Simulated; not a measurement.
# States layer by layer in P/W(110)

The density of states of P/W(110), projected onto the atoms of each layer (PBE, 6 × 6 k-points in the plane). Symbols along the top name the layers, the dashed line is the Fermi level. The brightest or darkest 1 % of values share one colour.

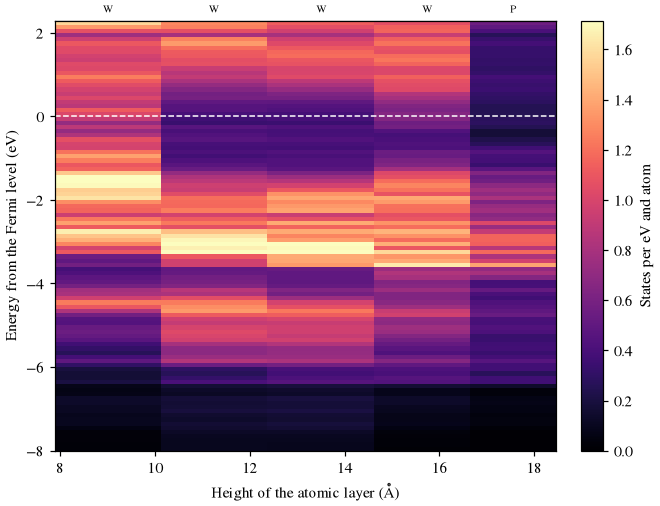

Within 1 eV of the Fermi level the W layer at 9.0 Å has the most states, 1.00 per eV and atom, and the P layer at 17.6 Å the fewest, 0.30. There is one P atom to 14.1 Å² of surface. P sits on the upper face alone, in hollows; whether it would rather sit elsewhere isn't told here. The lower face is bare. Only some of the empty bands were computed, so the map stops below the last of them and may lack states near its top. Spin–orbit coupling is left out.

The run (relaxation of atoms and DOS, PBE, PW8, 18 atoms, k-mesh 6×6×1, cutoff 420 eV) took 8.8 min on 4 threads of Arm Neoverse V1, shared host.
